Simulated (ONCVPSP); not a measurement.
ONCVPSP 4.0.1 input (lines: element, Z, core and valence counts, functional; n l f; lmax; l rc ep ncon nbas qcut; lloc lpopt rc5 dvloc0; l nproj debl; icmod fcfact rcfact), PBE, scalar-relativistic:

```
  Ga 31.00    5    2        4      upf
    1    0    2.00
    2    0    2.00
    2    1    6.00
    3    0    2.00
    3    1    6.00
    3    2   10.00
    4    0    2.00
    2
    0    1.75    0.00    5    8    3.80
    1    1.85    0.07    4    7    4.90
    2    1.15    0.00    4    8   11.90
    4    4    1.10    4.00
    0    3    0.70
    1    2    1.30
    2    2    3.30
    1    0.20    0.00
```

In the p channel the program set the typed energies aside and used 0.050, 1.350 Ha.

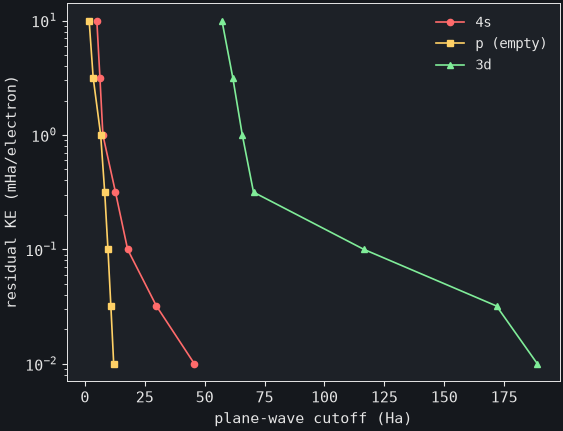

Residual kinetic energy of the pseudo-waves (the first of each channel, and further valence shells) beyond the plane-wave cutoff, as the generator prints it.

At which cutoff does each wave reach 1 mHa per electron?

3d: 66 Ha; 4s: 7.5 Ha; p (empty): 6.6 Ha.

Which wave is the hardest at 1 mHa per electron, and which settings govern it?

3d, with rc = 1.15 bohr and qcut = 11.9 1/bohr. The optimisation minimises, but can't always remove, the kinetic energy above qcut²/2 = 70.8 Ha, and a larger rc would as a rule soften the wave at some cost in transferability.

Which cutoffs does the potential need for its occupied states?

66 Ha for 1 mHa and 116 Ha for 0.1 mHa per electron. The first is set by 3d.

The potential isn't sound: its ghost test gives GHOST(-) flagged for s at -148.3 eV; no localised positive-energy state flagged (flags above 300 eV left out).

Timing: the ONCVPSP run behind this took 3.6 s (wall time) on one thread (processor not recorded).
